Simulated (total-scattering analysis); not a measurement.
# Neighbours and bond angles in liquid B₂O₃

70 atoms of liquid B₂O₃ at 1500 K were simulated by ab initio molecular dynamics, DFT, PBE, plane waves, PAW, Nose-Hoover chain, no spin, fixed volume, run in the unnamed code. The density is 1.55 g/cm³, the mean pressure −2.3 GPa. All curves are averages over 0.8 ps. That is long enough for bond lengths and angles, too short for slow changes of the network. It starts from the last frame of a classical run.

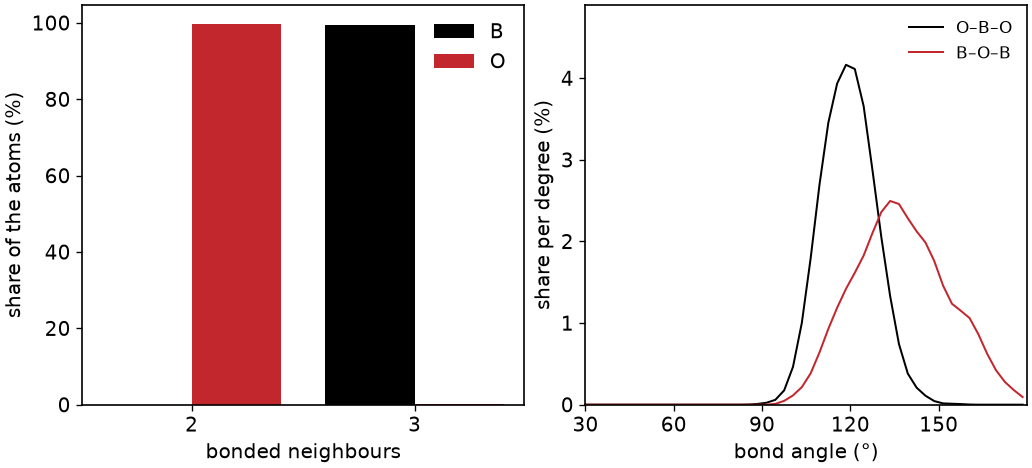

Two atoms count as bonded up to 1.78 Å for B–O, the first minimum of their pair function; no other pairs are counted. Nearly all B atoms have three neighbours. Nearly all O atoms have two neighbours. The O–B–O angle is most often about 120°, near the 120° in a flat triangle. The B–O–B angle is most often about 135°, the angle at the corner that two polyhedra share.

Measured cost: 59 min on 4 threads of Arm Neoverse V2, shared host (unnamed code, dynamics of 1037 steps, PBE, B2O3, 70 atoms, k-mesh 1×1×1, cutoff 420 eV).
